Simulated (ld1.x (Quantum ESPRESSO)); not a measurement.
# An ultrasoft potential for cadmium, from input to tests

Do these settings give a usable potential? It is generated, then checked for transferability, scattering, ghosts and hardness.

Program: ld1.x (Quantum ESPRESSO) 7.5. Reference atom: PBE, scalar-relativistic, spherical and spin-unpolarised. All values are calculated.

### 1 The atom and the settings

Typed settings, in words:

* element: cadmium (Cd, Z = 48)
* type: ultrasoft
* frozen core: [Kr]
* valence charge: 12
* reference configuration: 4d10 5s2 5p0
* partial waves: 5s (bound): rcut 1.60, rcutus 2.05 bohr; 5s channel at 0.35 Ry: rcut 1.60, rcutus 2.05 bohr; 5p (bound, empty): rcut 2.80, rcutus 3.35 bohr; 5p channel at 2.45 Ry: rcut 2.80, rcutus 3.35 bohr; 4d (bound): rcut 0.90, rcutus 1.00 bohr; 4d channel at 1.05 Ry: rcut 0.90, rcutus 1.00 bohr
* local potential: all-electron potential smoothed inside 2.85 bohr (lloc = -1)
* core correction: not asked for
* augmentation charge: PSQ, inside the norm-conserving radii

The nodes and maxima of the atom's own shells, from an earlier all-electron run, set the scale for the radii.

All-electron outer shells of the reference configuration (PBE, scalar-relativistic, ld1.x):

```
shell  level (eV)  outermost node (bohr)  outermost maximum (bohr)
   4s     -105.92                   0.43                      0.79
   4p      -66.97                   0.43                      0.84
   4d      -11.73                   0.42                      0.98
   5s       -5.66                   1.07                      2.35
   5p       -1.18                   1.20                      3.33
```

### 2 Generating the potential

Cd.in

```
 &input
   title='Cd', zed=48., rel=1, dft='PBE', iswitch=3,
   config='[Kr] 4d10 5s2 5p0',
   nld=3, rlderiv=3.65, eminld=-3.0, emaxld=5.0, deld=0.02
 /
 &inputp
   pseudotype=3, tm=.true., lloc=-1, rcloc=2.85,
   nlcc=.false.,
   which_augfun='PSQ', rmatch_augfun_nc=.true.,
   file_pseudopw='Cd.UPF', file_wfcaegen='ae.wfc', file_wfcncgen='nc.wfc', file_beta='beta', file_chi='chi', file_wfcusgen='us.wfc'
 /
6
5S  1  0   2.00   0.00  1.60  2.05  0.0
5S  1  0   0.00   0.35  1.60  2.05  0.0
5P  2  1   0.00   0.00  2.80  3.35  0.0
5P  2  1   0.00   2.45  2.80  3.35  0.0
4D  3  2  10.00   0.00  0.90  1.00  0.0
4D  3  2   0.00   1.05  0.90  1.00  0.0
 &test
   configts(1)='4d10 5s2 5p0'
 /
```

On the command line:

```
ld1.x < Cd.in > Cd.out
```

What the program wrote to Cd.out (without the banner and most projector matrices):

```text
     Program LD1 v.7.5
     --------------------------- All-electron run ----------------------------

     Cd
     scalar relativistic calculation

     atomic number is 48.00
     dft =PBE   lsd =0 sic =0 latt =0  beta=0.20 tr2=1.0E-14
     Exchange-correlation= PBE
                           (   1   4   3   4   0   0   0)
     mesh =1239 r(mesh) =  99.86297 a.u. xmin = -7.00 dx = 0.01250
     1 Ry =  13.60569312 eV, c = 137.03599908

     n l     nl                  e(Ry)          e(Ha)          e(eV)
     1 0     1S 1( 2.00)     -1949.6083      -974.8042    -26525.7728
     2 0     2S 1( 2.00)      -289.4416      -144.7208     -3938.0529
     2 1     2P 1( 6.00)      -259.7080      -129.8540     -3533.5072
     3 0     3S 1( 2.00)       -53.9458       -26.9729      -733.9697
     3 1     3P 1( 6.00)       -44.1926       -22.0963      -601.2706
     4 0     4S 1( 2.00)        -7.7848        -3.8924      -105.9175
     4 1     4P 1( 6.00)        -4.9220        -2.4610       -66.9671
     3 2     3D 1(10.00)       -28.9318       -14.4659      -393.6377
     4 2     4D 1(10.00)        -0.8624        -0.4312       -11.7329
     5 0     5S 1( 2.00)        -0.4159        -0.2080        -5.6592
     5 1     5P 1( 0.00)        -0.0870        -0.0435        -1.1835

     final scf error:  7.0E-15 reached in  26 iterations

     Etot =  -11189.313619 Ry,   -5594.656809 Ha, -152238.367353 eV

     Ekin =   11643.488319 Ry,    5821.744159 Ha,  158417.728944 eV
     Encl =  -27054.241347 Ry,  -13527.120673 Ha, -368091.705440 eV
     Eh   =    4530.042769 Ry,    2265.021385 Ha,   61634.371750 eV
     Exc  =    -308.603360 Ry,    -154.301680 Ha,   -4198.762607 eV

     normalization and overlap integrals

     s(1S/1S) =  1.000000  <r> =   0.0304  <r2> =    0.0012  r(max) =   0.0196
     s(2S/2S) =  1.000000  <r> =   0.1317  <r2> =    0.0204  r(max) =   0.1112
     s(2P/2P) =  1.000000  <r> =   0.1149  <r2> =    0.0161  r(max) =   0.0888
     s(3S/3S) =  1.000000  <r> =   0.3583  <r2> =    0.1468  r(max) =   0.3259
     s(3P/3P) =  1.000000  <r> =   0.3571  <r2> =    0.1480  r(max) =   0.3178
     s(4S/4S) =  1.000000  <r> =   0.8791  <r2> =    0.8757  r(max) =   0.7916
     s(4P/4P) =  1.000000  <r> =   0.9602  <r2> =    1.0567  r(max) =   0.8427
     s(3D/3D) =  1.000000  <r> =   0.3347  <r2> =    0.1333  r(max) =   0.2668
     s(4D/4D) =  1.000000  <r> =   1.2895  <r2> =    2.0329  r(max) =   0.9790
     s(5S/5S) =  1.000000  <r> =   2.8995  <r2> =    9.7602  r(max) =   2.3486
     s(5P/5P) =  1.000000  <r> =   4.5624  <r2> =   25.1869  r(max) =   3.3328

     ------------------------ End of All-electron run ------------------------

     --------------------- Generating US pseudopotential ---------------------

      Generating local potential from pseudized AE potential:
      Matching radius rcloc =   2.8500

      Local pseudo, rcloc= 2.869 Estimated cut-off energy=     3.00 Ry
      Wfc-us  5S rcutus= 2.073  Estimated cut-off energy=     9.90 Ry
      Wfc-us  5S rcutus= 2.073  Estimated cut-off energy=    10.88 Ry
      Wfc-us  5P rcutus= 3.333  Estimated cut-off energy=     6.74 Ry
      Wfc-us  5P rcutus= 3.333  Estimated cut-off energy=    14.60 Ry
      Wfc-us  4D rcutus= 1.004  Estimated cut-off energy=   110.30 Ry
      Wfc-us  4D rcutus= 1.004  Estimated cut-off energy=   114.02 Ry

     Q pseudized with Bessel functions
     Expected ecutrho=     513.8287 due to l1=  2   l2=  2

     ------------------- End of pseudopotential generation -------------------

     [... the all-electron block is printed once more ...]


     Computing logarithmic derivative in   3.66039
     Computing logarithmic derivative in   3.66039
     Computing the partial wave expansion
     R is outside the sphere for l=    0 j= 0.00
     R is outside the sphere for l=    0 j= 0.00
     R is outside the sphere for l=    1 j= 0.00
     R is outside the sphere for l=    1 j= 0.00
     R is outside the sphere for l=    2 j= 0.00
     R is outside the sphere for l=    2 j= 0.00

     ---------------------- Testing the pseudopotential ----------------------

     Cd
     scalar relativistic calculation

     atomic number is 48.00   valence charge is 12.00
     dft =PBE   lsd =0 sic =0 latt =0  beta=0.20 tr2=1.0E-14
     mesh =1239 r(mesh) =  99.86297 xmin = -7.00 dx = 0.01250

     n l     nl             e AE (Ry)        e PS (Ry)    De AE-PS (Ry)
     3 2     4D   1(10.00)       -0.86235       -0.86235        0.00000
     1 0     5S   1( 2.00)       -0.41595       -0.41595        0.00000
     2 1     5P   1( 0.00)       -0.08698       -0.08699        0.00000

     eps = 3.9E-16  iter =  3

     Etot =  -11189.313619 Ry,   -5594.656809 Ha, -152238.367353 eV
     Etotps =   -93.244034 Ry,     -46.622017 Ha,   -1268.649712 eV

     Ekin =      82.577327 Ry,      41.288664 Ha,    1123.521772 eV
     Encl =    -184.571295 Ry,     -92.285647 Ha,   -2511.220394 eV
     Ehrt =      87.709812 Ry,      43.854906 Ha,    1193.352786 eV
     Ecxc =     -13.214065 Ry,      -6.607032 Ha,    -179.786508 eV
     Epseu=     -65.745814 Ry,     -32.872907 Ha,    -894.517368 eV

     ---------------------- End of pseudopotential test ----------------------
```

Wall time 2.8 s (1 thread, shared host). (Generation and the later configuration tests together.)

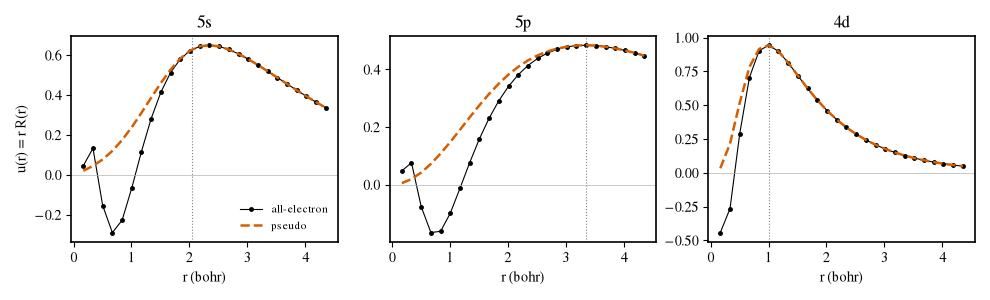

Bound waves of the atom and their pseudo partners (5s, 5p, 4d), with the matching radii dotted. The curves join 26 sampled radii, too few to resolve the innermost nodes.

### 3 Configuration tests

Cd.test.in

```
 &input
   title='Cd', zed=48., rel=1, dft='PBE', iswitch=2,
   config='[Kr] 4d10 5s2 5p0'
 /
 &test
   file_pseudo='Cd.UPF', nconf=8,
   configts(1)='4d10 5s2 5p0',
   configts(2)='4d10 5s1 5p0',
   configts(3)='4d10 5s0 5p0',
   configts(4)='4d9 5s0 5p0',
   configts(5)='4d10 5s0 5p1',
   configts(6)='4d9 5s2 5p1',
   configts(7)='4d10 5s0 5p2',
   configts(8)='4d10 5s1.5 5p0'
 /
```

On the command line:

```
ld1.x < Cd.test.in > Cd.test.out
```

Cd.test.out, the pseudopotential blocks, each with the warnings that came before it:

```text
     ---------------------- Testing the pseudopotential ----------------------

     Cd
     scalar relativistic calculation

     atomic number is 48.00   valence charge is 12.00
     dft =PBE   lsd =0 sic =0 latt =0  beta=0.20 tr2=1.0E-14
     mesh =1239 r(mesh) =  99.86297 xmin = -7.00 dx = 0.01250

     n l     nl             e AE (Ry)        e PS (Ry)    De AE-PS (Ry)
     3 2     4D   1(10.00)       -0.86235       -0.86235        0.00000
     1 0     5S   1( 2.00)       -0.41595       -0.41595        0.00000
     2 1     5P   1( 0.00)       -0.08698       -0.08699        0.00000

     eps = 4.0E-16  iter =  3

     Etot =  -11189.313619 Ry,   -5594.656809 Ha, -152238.367353 eV
     Etotps =   -93.244034 Ry,     -46.622017 Ha,   -1268.649712 eV

     Ekin =      82.577327 Ry,      41.288664 Ha,    1123.521772 eV
     Encl =    -184.571295 Ry,     -92.285647 Ha,   -2511.220394 eV
     Ehrt =      87.709812 Ry,      43.854906 Ha,    1193.352786 eV
     Ecxc =     -13.214065 Ry,      -6.607032 Ha,    -179.786508 eV
     Epseu=     -65.745814 Ry,     -32.872907 Ha,    -894.517368 eV

     ---------------------- End of pseudopotential test ----------------------

     ---------------------- Testing the pseudopotential ----------------------

     Cd
     [...]
     n l     nl             e AE (Ry)        e PS (Ry)    De AE-PS (Ry)
     3 2     4D   1(10.00)       -1.50745       -1.50749        0.00004
     1 0     5S   1( 1.00)       -0.95974       -0.95728       -0.00245
     2 1     5P   1( 0.00)       -0.54202       -0.54131       -0.00071

     eps = 3.5E-15  iter = 16

     Etot =  -11188.632128 Ry,   -5594.316064 Ha, -152229.095196 eV
     Etotps =   -92.563357 Ry,     -46.281679 Ha,   -1259.388630 eV
     dEtot_ae =       0.681491 Ry
     dEtot_ps =       0.680677 Ry,   Delta E=       0.000814 Ry

     [...]
     ---------------------- End of pseudopotential test ----------------------

     ---------------------- Testing the pseudopotential ----------------------

     Cd
     [...]
     n l     nl             e AE (Ry)        e PS (Ry)    De AE-PS (Ry)
     3 2     4D   1(10.00)       -2.23756       -2.23621       -0.00134
     1 0     5S   1( 0.00)       -1.56658       -1.55701       -0.00957  !
     2 1     5P   1( 0.00)       -1.07267       -1.06643       -0.00625  !

     eps = 1.4E-16  iter = 10

     Etot =  -11187.373385 Ry,   -5593.686692 Ha, -152211.969123 eV
     Etotps =   -91.309942 Ry,     -45.654971 Ha,   -1242.335051 eV
     dEtot_ae =       1.940234 Ry
     dEtot_ps =       1.934092 Ry,   Delta E=       0.006142 Ry

     [...]
     ---------------------- End of pseudopotential test ----------------------

     Warning: n=3, l=2 expected 0 nodes, found 1
     ---------------------- Testing the pseudopotential ----------------------

     Cd
     [...]
     n l     nl             e AE (Ry)        e PS (Ry)    De AE-PS (Ry)
     3 2     4D   1( 9.00)       -3.36791       -3.37975        0.01184  !
     1 0     5S   1( 0.00)       -2.37125       -2.36061       -0.01064  !
     2 1     5P   1( 0.00)       -1.77919       -1.73261       -0.04657  !

     eps = 1.3E-15  iter =  9

     Etot =  -11184.579779 Ry,   -5592.289889 Ha, -152173.960183 eV
     Etotps =   -88.511564 Ry,     -44.255782 Ha,   -1204.261180 eV
     dEtot_ae =       4.733840 Ry
     dEtot_ps =       4.732470 Ry,   Delta E=       0.001370 Ry

     [...]
     ---------------------- End of pseudopotential test ----------------------

     ---------------------- Testing the pseudopotential ----------------------

     Cd
     [...]
     n l     nl             e AE (Ry)        e PS (Ry)    De AE-PS (Ry)
     3 2     4D   1(10.00)       -1.62258       -1.63262        0.01004  !
     1 0     5S   1( 0.00)       -1.03381       -1.03043       -0.00338
     2 1     5P   1( 1.00)       -0.60173       -0.59987       -0.00185

     eps = 8.5E-15  iter = 10

     Etot =  -11188.207411 Ry,   -5594.103706 Ha, -152223.316637 eV
     Etotps =   -92.140297 Ry,     -46.070149 Ha,   -1253.632612 eV
     dEtot_ae =       1.106207 Ry
     dEtot_ps =       1.103737 Ry,   Delta E=       0.002471 Ry

     [...]
     ---------------------- End of pseudopotential test ----------------------

     ---------------------- Testing the pseudopotential ----------------------

     Cd
     [...]
     n l     nl             e AE (Ry)        e PS (Ry)    De AE-PS (Ry)
     3 2     4D   1( 9.00)       -1.26867       -1.28695        0.01828  !
     1 0     5S   1( 2.00)       -0.58792       -0.59369        0.00577  !
     2 1     5P   1( 1.00)       -0.18563       -0.18400       -0.00164

     eps = 7.4E-15  iter = 19

     Etot =  -11188.384156 Ry,   -5594.192078 Ha, -152225.721371 eV
     Etotps =   -92.306835 Ry,     -46.153417 Ha,   -1255.898465 eV
     dEtot_ae =       0.929463 Ry
     dEtot_ps =       0.937199 Ry,   Delta E=      -0.007737 Ry

     [...]
     ---------------------- End of pseudopotential test ----------------------

     ---------------------- Testing the pseudopotential ----------------------

     Cd
     [...]
     n l     nl             e AE (Ry)        e PS (Ry)    De AE-PS (Ry)
     3 2     4D   1(10.00)       -1.12300       -1.13305        0.01005  !
     1 0     5S   1( 0.00)       -0.58278       -0.58101       -0.00177
     2 1     5P   1( 2.00)       -0.20444       -0.20434       -0.00011

     eps = 7.1E-15  iter = 17

     Etot =  -11188.602876 Ry,   -5594.301438 Ha, -152228.697213 eV
     Etotps =   -92.535048 Ry,     -46.267524 Ha,   -1259.003472 eV
     dEtot_ae =       0.710742 Ry
     dEtot_ps =       0.708986 Ry,   Delta E=       0.001757 Ry

     [...]
     ---------------------- End of pseudopotential test ----------------------

     ---------------------- Testing the pseudopotential ----------------------

     Cd
     [...]
     n l     nl             e AE (Ry)        e PS (Ry)    De AE-PS (Ry)
     3 2     4D   1(10.00)       -1.17254       -1.17267        0.00013
     1 0     5S   1( 1.50)       -0.67852       -0.67773       -0.00079
     2 1     5P   1( 0.00)       -0.30181       -0.30171       -0.00010

     eps = 5.5E-15  iter = 18

     Etot =  -11189.040914 Ry,   -5594.520457 Ha, -152234.657015 eV
     Etotps =   -92.971445 Ry,     -46.485722 Ha,   -1264.940947 eV
     dEtot_ae =       0.272705 Ry
     dEtot_ps =       0.272589 Ry,   Delta E=       0.000116 Ry

     [...]
     ---------------------- End of pseudopotential test ----------------------
```

Excitation and ionisation energies from 4d10 5s2 5p0, with the error of the potential. A star marks tests that logged a warning.

```csv
valence configuration,charge,ΔE all-electron (eV),error AE − PS (meV)
4d10 5s1 5p0,+1,9.272,+11
4d10 5s0 5p0,+2,26.398,+84
4d9 5s0 5p0 *,+3,64.407,+19
4d10 5s0 5p1,+1,15.051,+34
4d9 5s2 5p1,0,12.646,-105
4d10 5s0 5p2,0,9.670,+24
4d10 5s1.5 5p0,+0.5,3.710,+1.6
```

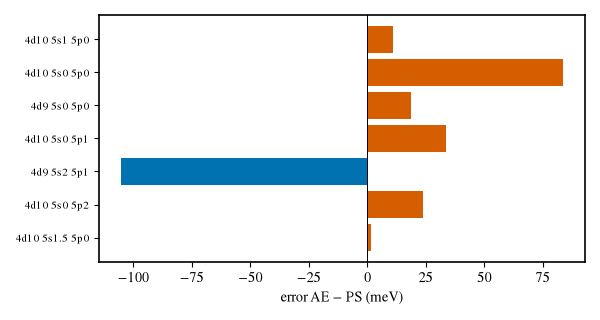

Error of the potential in each test configuration.

### 4 Scattering by logarithmic derivatives

Taken from the files of the generation run. The phase is arctan(r·u′/u) with u = r·R, unwrapped, with energies in Ry. A pole is an energy at which the radial function vanishes at the test radius. The pseudo phase is shifted by a multiple of π to meet the all-electron one at the reference energy. Levels narrower than the energy grid can be missing from the poles. The last column is the largest difference on the grid between −1 and +1 Ry.

| channel | radius (bohr) | reference (Ry) | poles AE | poles PS | window around the reference with phases within 0.05 rad (Ry) | largest difference near zero (rad) |
| --- | --- | --- | --- | --- | --- | --- |
| s | 3.66 | -0.42 | 0.00, 3.75 | 0.00, 3.76 | the whole range | 0.000 |
| p | 3.66 | -0.09 | 0.73, 4.66 | 0.72, 4.41 | below 5.0 | 0.001 |
| d | 3.66 | -0.86 | -0.84, 2.06 | -0.84, 2.06 | below 3.7 | 0.000 |

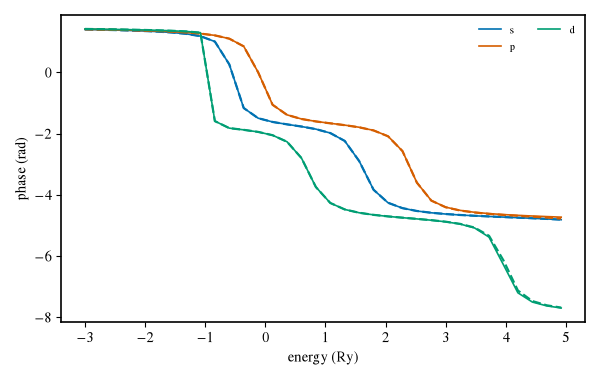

All-electron (solid) and pseudo (dashed) phases against energy.

### 5 Plane-wave convergence, by spherical Bessel functions

A separate test, outside the generator: the pseudo-atom's Hamiltonian at the reference potential is diagonalised in spherical Bessel functions j_l(qr) that vanish at 20 bohr, with q² up to the cutoff.

All-electron valence levels (Ry): 5s -0.4159, 5p -0.0870, 4d -0.8623. The lowest levels of each channel (Ry) by cutoff; the last column sums, over occupied levels, occupation times the distance from the level at 400 Ry. A positive value at high cutoff is not a bound level.

```csv
cutoff (Ry),s #1,s #2,p #1,d #1,f #1,Σ f·Δε (mRy)
8,-5.6915,-0.4145,-0.0870,0.0569,0.1127,9196.7
21,-6.4207,-0.4159,-0.0870,-0.1127,0.1127,7497.7
45,-6.4622,-0.4159,-0.0870,-0.6768,0.1127,1856.5
80,-6.4683,-0.4160,-0.0870,-0.8528,0.1127,96.9
110,-6.4691,-0.4160,-0.0870,-0.8619,0.1127,5.5
140,-6.4694,-0.4160,-0.0870,-0.8621,0.1127,3.8
200,-6.4695,-0.4160,-0.0870,-0.8624,0.1127,0.7
260,-6.4696,-0.4160,-0.0870,-0.8625,0.1127,0.4
400,-6.4697,-0.4160,-0.0870,-0.8625,0.1127,0.0
```

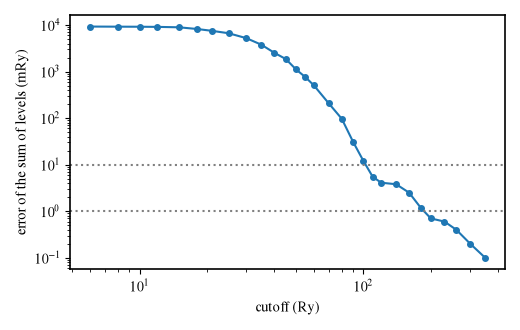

Occupation-weighted error of the valence levels against the cutoff; the dotted lines mark 10 and 1 mRy.

The sum stays within 10 mRy from 110 Ry and within 1 mRy from 200 Ry. The sum leaves out empty levels, which can need more. Ghost test: ghost state, bound below the all-electron valence or empty levels of the same l: s at -88.0 eV.

### 6 What came out

| quantity | value |
| --- | --- |
| cutoffs for 10 and 1 mRy, occupied levels | 110 Ry and 200 Ry |
| bound ghosts | s at -88.02 eV |
| largest test error (AE − PS) | -105 meV, for 4d9 5s2 5p1 |
| largest phase difference near zero energy, channels read | 0.001 rad |
| lowest eigenvalue of the overlap (Bessel basis) | 0.644 (p) |
| density cutoff estimated by the generator | 514 Ry |

**Reading.** A bound ghost (s) makes it unfit for use: electrons can fall into a state that the atom doesn't have. The worst unpolarised test, 4d9 5s2 5p1, is off by 105 meV on 12.6 eV; by total energies transferability rates as poor. By its cutoff, 110 Ry for the looser tolerance, it is hard. The slowest occupied level is 4d: taken alone it needs 110 Ry to come within 1 mRy, against 10 Ry for 5s. Near zero energy the phases of the channels with partial waves agree within 0.001 rad.
